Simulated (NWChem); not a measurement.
## SOF2: single-point calculation (part 1 of 2)

The run: single-point calculation of SOF2. Method and program: B3LYP/def2-SVPD, RKS, dispersion D3(BJ) (NWChem 7.3.0).

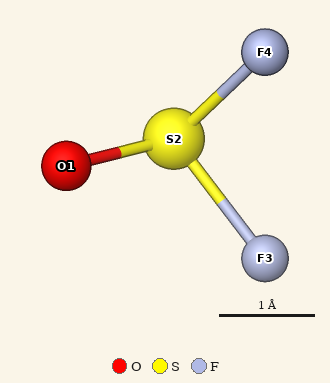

Figure 1. The structure as given in the input (ball-and-stick view, seen at a tilt; atoms are numbered from 1 in the order of the input).

**Input file**
```
start calc
title "F2OS"
memory 2200 mb
geometry units angstrom noautosym nocenter noautoz
  O     -2.684250     2.286170     1.111180
  S     -2.219330     3.293840     1.995400
  F     -2.486400     4.683130     1.274360
  F     -0.648740     3.389570     1.782050
  bqLi    -1.846420    -1.004750    -1.232920
  bqO     -0.652320    -0.355050    -0.435520
  bqC      0.382480     0.208150     0.255380
  bqH      1.021480    -0.543650     0.753680
  bqH      1.054680     0.800650    -0.391820
  bqH      0.040080     0.894650     1.051180
end
basis spherical bse
  O library def2-SVPD
  S library def2-SVPD
  F library def2-SVPD
  bqLi library Li def2-SVPD
  bqO library O def2-SVPD
  bqC library C def2-SVPD
  bqH library H def2-SVPD
end
dft
  xc b3lyp
  disp vdw 4
  grid fine
  convergence energy 1e-08
  iterations 100
  mulliken
  noprint "final vectors analysis"
end
task dft
```

Command:
```bash
nwchem calc.nw > calc.out
```

**The program's output**
```
Northwest Computational Chemistry Package (NWChem) 7.3.0
             --------------------------------------------------------

           Job information
           ---------------

    nwchem branch   = 7.3.0
    use scalapack   = T
    input           = calc.nw
    prefix          = calc.
    data base       = ./calc.db
    status          = startup
    nproc           =        1

           Memory information
           ------------------

    heap     =     72089596 doubles =      550.0 Mbytes
    stack    =     72089601 doubles =      550.0 Mbytes
    global   =    144179200 doubles =     1100.0 Mbytes (distinct from heap & stack)
    total    =    288358397 doubles =     2200.0 Mbytes
    verify   = yes
    hardfail = no

           Directory information
           ---------------------

  0 permanent = .
  0 scratch   = .

                                NWChem Input Module
                                -------------------

                                       F2OS
                                       ----

 Scaling coordinates for geometry "geometry" by  1.889725989
 (inverse scale =  0.529177249)

                             Geometry "geometry" -> ""
                             -------------------------

 Output coordinates in angstroms (scale by  1.889725989 to convert to a.u.)

  No.       Tag          Charge          X              Y              Z
 ---- ---------------- ---------- -------------- -------------- --------------
    1 O                    8.0000    -2.68425000     2.28617000     1.11118000
    2 S                   16.0000    -2.21933000     3.29384000     1.99540000
    3 F                    9.0000    -2.48640000     4.68313000     1.27436000
    4 F                    9.0000    -0.64874000     3.38957000     1.78205000
    5 bqLi                 0.0000    -1.84642000    -1.00475000    -1.23292000
    6 bqO                  0.0000    -0.65232000    -0.35505000    -0.43552000
    7 bqC                  0.0000     0.38248000     0.20815000     0.25538000
    8 bqH                  0.0000     1.02148000    -0.54365000     0.75368000
    9 bqH                  0.0000     1.05468000     0.80065000    -0.39182000
   10 bqH                  0.0000     0.04008000     0.89465000     1.05118000

      Atomic Mass
      -----------

      O                 15.994910
      S                 31.972070
      F                 18.998400

 Effective nuclear repulsion energy (a.u.)     193.9299131635

            Nuclear Dipole moment (a.u.)
            ----------------------------
        X                 Y               Z
 ---------------- ---------------- ----------------
  -161.0037849531   271.4498786022   129.1127502725

            XYZ format geometry
            -------------------
    10
 geometry
 O                    -2.68425000     2.28617000     1.11118000
 S                    -2.21933000     3.29384000     1.99540000
 F                    -2.48640000     4.68313000     1.27436000
 F                    -0.64874000     3.38957000     1.78205000
 bqLi                 -1.84642000    -1.00475000    -1.23292000
 bqO                  -0.65232000    -0.35505000    -0.43552000
 bqC                   0.38248000     0.20815000     0.25538000
 bqH                   1.02148000    -0.54365000     0.75368000
 bqH                   1.05468000     0.80065000    -0.39182000
 bqH                   0.04008000     0.89465000     1.05118000

 ==============================================================================
                                internuclear distances
 ------------------------------------------------------------------------------
       center one      |      center two      | atomic units |  angstroms
 ------------------------------------------------------------------------------
    2 S                |   1 O                |     2.68141  |     1.41894
    3 F                |   2 S                |     3.00065  |     1.58788
    4 F                |   2 S                |     3.00070  |     1.58790
    6 bqO              |   5 bqLi             |     2.97824  |     1.57602
    7 bqC              |   5 bqLi             |     5.55919  |     2.94180
    7 bqC              |   6 bqO              |     2.58095  |     1.36578
    8 bqH              |   5 bqLi             |     6.65013  |     3.51910
    8 bqH              |   6 bqO              |     3.89640  |     2.06189
    8 bqH              |   7 bqC              |     2.08883  |     1.10536
    9 bqH              |   5 bqLi             |     6.64993  |     3.51899
    9 bqH              |   6 bqO              |     3.89641  |     2.06189
    9 bqH              |   7 bqC              |     2.08879  |     1.10534
    9 bqH              |   8 bqH              |     3.33814  |     1.76647
   10 bqH              |   4 F                |     5.08237  |     2.68947
   10 bqH              |   5 bqLi             |     6.65004  |     3.51905
   10 bqH              |   6 bqO              |     3.89643  |     2.06190
   10 bqH              |   7 bqC              |     2.08882  |     1.10536
   10 bqH              |   8 bqH              |     3.33811  |     1.76645
   10 bqH              |   9 bqH              |     3.33819  |     1.76649
 ------------------------------------------------------------------------------
                         number of included internuclear distances:         19
 ==============================================================================

 ==============================================================================
                                 internuclear angles
 ------------------------------------------------------------------------------
        center 1       |       center 2       |       center 3       |  degrees
 ------------------------------------------------------------------------------
    1 O                |   2 S                |   3 F                |   106.46
    1 O                |   2 S                |   4 F                |   106.45
    3 F                |   2 S                |   4 F                |    93.02
    2 S                |   4 F                |  10 bqH              |   103.53
    5 bqLi             |   6 bqO              |   7 bqC              |   179.99
    5 bqLi             |   6 bqO              |   8 bqH              |   150.36
    5 bqLi             |   6 bqO              |   9 bqH              |   150.35
    5 bqLi             |   6 bqO              |  10 bqH              |   150.35
    5 bqLi             |   7 bqC              |   8 bqH              |   112.68
    5 bqLi             |   7 bqC              |   9 bqH              |   112.68
    5 bqLi             |   7 bqC              |  10 bqH              |   112.68
    5 bqLi             |   9 bqH              |   8 bqH              |    75.47
    5 bqLi             |  10 bqH              |   8 bqH              |    75.47
    5 bqLi             |   9 bqH              |  10 bqH              |    75.47
    5 bqLi             |   6 bqO              |   7 bqC              |   179.99
    5 bqLi             |   6 bqO              |   8 bqH              |   150.36
    5 bqLi             |   6 bqO              |   9 bqH              |   150.35
    5 bqLi             |   6 bqO              |  10 bqH              |   150.35
    6 bqO              |   7 bqC              |   8 bqH              |   112.68
    6 bqO              |   7 bqC              |   9 bqH              |   112.68
    6 bqO              |   7 bqC              |  10 bqH              |   112.68
    6 bqO              |   8 bqH              |   9 bqH              |    64.64
    6 bqO              |   8 bqH              |  10 bqH              |    64.64
    6 bqO              |   9 bqH              |  10 bqH              |    64.64
    7 bqC              |   6 bqO              |   5 bqLi             |   179.99
    5 bqLi             |   7 bqC              |   8 bqH              |   112.68
    5 bqLi             |   7 bqC              |   9 bqH              |   112.68
    5 bqLi             |   7 bqC              |  10 bqH              |   112.68
    6 bqO              |   7 bqC              |   8 bqH              |   112.68
    6 bqO              |   7 bqC              |   9 bqH              |   112.68
    6 bqO              |   7 bqC              |  10 bqH              |   112.68
    8 bqH              |   7 bqC              |   9 bqH              |   106.08
    8 bqH              |   7 bqC              |  10 bqH              |   106.08
    9 bqH              |   7 bqC              |  10 bqH              |   106.08
    8 bqH              |   6 bqO              |   5 bqLi             |   150.36
    8 bqH              |   7 bqC              |   5 bqLi             |   112.68
    8 bqH              |   9 bqH              |   5 bqLi             |    75.47
    8 bqH              |  10 bqH              |   5 bqLi             |    75.47
    8 bqH              |   7 bqC              |   6 bqO              |   112.68
    6 bqO              |   8 bqH              |   9 bqH              |    64.64
    6 bqO              |   8 bqH              |  10 bqH              |    64.64
    8 bqH              |   7 bqC              |   9 bqH              |   106.08
    8 bqH              |   7 bqC              |  10 bqH              |   106.08
    9 bqH              |   8 bqH              |  10 bqH              |    60.00
    9 bqH              |   6 bqO              |   5 bqLi             |   150.35
    9 bqH              |   7 bqC              |   5 bqLi             |   112.68
    5 bqLi             |   9 bqH              |   8 bqH              |    75.47
    5 bqLi             |   9 bqH              |  10 bqH              |    75.47
    9 bqH              |   7 bqC              |   6 bqO              |   112.68
    9 bqH              |   8 bqH              |   6 bqO              |    64.64
    6 bqO              |   9 bqH              |  10 bqH              |    64.64
    9 bqH              |   7 bqC              |   8 bqH              |   106.08
    9 bqH              |   7 bqC              |  10 bqH              |   106.08
    9 bqH              |   8 bqH              |  10 bqH              |    60.00
    4 F                |  10 bqH              |   5 bqLi             |   122.67
    4 F                |  10 bqH              |   6 bqO              |   132.24
    4 F                |  10 bqH              |   7 bqC              |   148.33
    4 F                |  10 bqH              |   8 bqH              |   160.63
    4 F                |  10 bqH              |   9 bqH              |   114.74
   10 bqH              |   6 bqO              |   5 bqLi             |   150.35
   10 bqH              |   7 bqC              |   5 bqLi             |   112.68
    5 bqLi             |  10 bqH              |   8 bqH              |    75.47
   10 bqH              |   9 bqH              |   5 bqLi             |    75.47
   10 bqH              |   7 bqC              |   6 bqO              |   112.68
   10 bqH              |   8 bqH              |   6 bqO              |    64.64
   10 bqH              |   9 bqH              |   6 bqO              |    64.64
   10 bqH              |   7 bqC              |   8 bqH              |   106.08
   10 bqH              |   7 bqC              |   9 bqH              |   106.08
   10 bqH              |   8 bqH              |   9 bqH              |    60.00
```

The NWChem run behind this (4 atoms in its input) took 43 s of wall time on one thread of Intel Xeon Platinum 8488C (Sapphire Rapids). The host was shared with other jobs, which can slow a run.
